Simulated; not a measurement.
**CH6FGeNO (SMILES [NH2][GeH]([OH])[CH2]F): density, localisation and related maps**

Input file:

```
crystal:
  periodic: [false, false, false]
  atoms:
    - {symbol: N, position_ang: [-0.934076, 1.377245, -0.130936]}
    - {symbol: Ge, position_ang: [-0.404882, -0.338632, -0.443684]}
    - {symbol: O, position_ang: [0.424695, -0.388209, -2.017956]}
    - {symbol: C, position_ang: [0.857703, -0.803363, 1.004825]}
    - {symbol: F, position_ang: [1.328810, 0.360272, 1.605193]}
    - {symbol: H, position_ang: [-0.617035, 1.768151, 0.743736]}
    - {symbol: H, position_ang: [-1.899826, 1.611125, -0.298170]}
    - {symbol: H, position_ang: [-1.547783, -1.358070, -0.586627]}
    - {symbol: H, position_ang: [0.772654, 0.479890, -2.238568]}
    - {symbol: H, position_ang: [1.712778, -1.356043, 0.607315]}
    - {symbol: H, position_ang: [0.372261, -1.409266, 1.775472]}
basis:
  gaussian: {orbitals: def2-TZVPP}
hamiltonian: {xc: pbe0, dispersion: d4}
output: {orbitals: {seedname: orbitals}}
```

Launched as:

```sh
dft run in.yaml --threads 4 --pin off --events-out ev --progress --plain --max-ram 10444MiB
```

Geometry: PBE0-D4/def2-TZVP.

All numbers below come from an electronic-structure code, RKS PBE0-D4/def2-TZVPP.

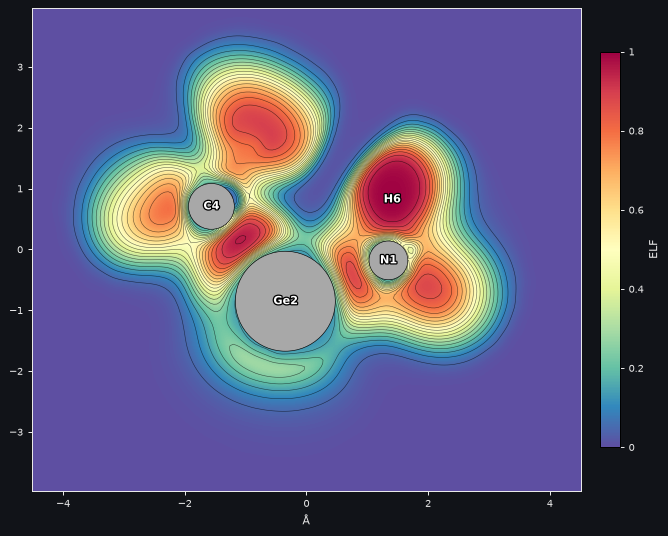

Figure 1. Electron localisation function on the plane of atoms N1, Ge2 and C4. Grey discs cover the atomic cores.

> What does the map show?

- The section cuts through N, Ge, C and H sites.
- Ge–N (1.82 Å): the ELF peaks at about 0.90 in the valence shell of N, 0.6 Å from its nucleus, and is about 0.45 at the midpoint.
- C–Ge (1.98 Å): the ELF peaks at about 0.95 in the valence shell of C, 0.7 Å from its nucleus, and is about 0.75 at the midpoint.
- N–H (1.01 Å): the ELF climbs to about 1 towards the hydrogen, as it does in any bond to H (a covalent bond by its length).
- The ELF also peaks beside F5, away from the bonds: lone-pair regions.

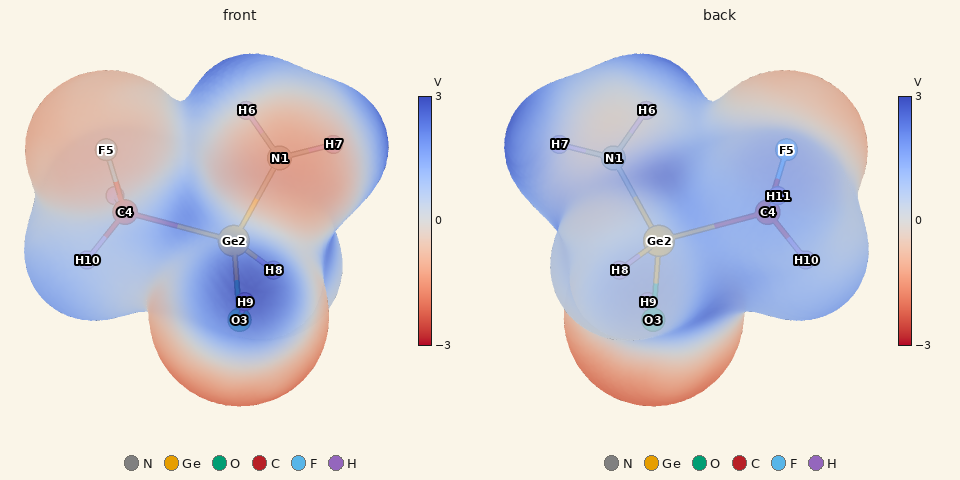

Figure 2. The molecular electrostatic potential painted on the density surface at 0.004 e/bohr³, seen from the front and from behind; the colour scale runs from red (negative) to blue (positive).

> Describe the electrostatic potential map.

The most negative region (about −1.9 V, or −44 kcal/mol for a unit charge) lies over O3, the most positive (about +2.8 V, or +65 kcal/mol for a unit charge) over H9. O3 is a likely acceptor of a hydrogen bond.

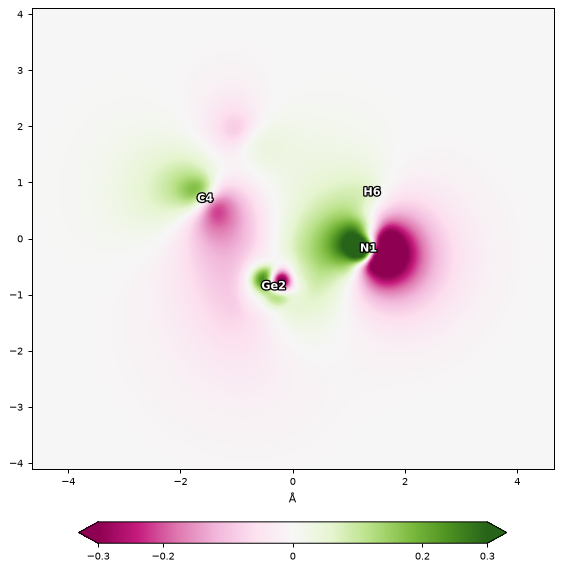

Figure 3. The HOMO on the plane of atoms N1, Ge2 and C4 (values in Å⁻³ᐟ²; the overall sign is arbitrary).

> What is the character of this orbital?

By Hirshfeld shares it lies mainly on N1 (about 65 %) and Ge2 (about 10 %); largely a lone pair of N1. Its energy is −7.61 eV.

Time and hardware: the PBE0-D4/def2-TZVPP single point behind this (11 atoms in its input) took 3.5 s on 4 threads of Arm Neoverse V2. The host was shared, so the time is rough. The program was a development build.
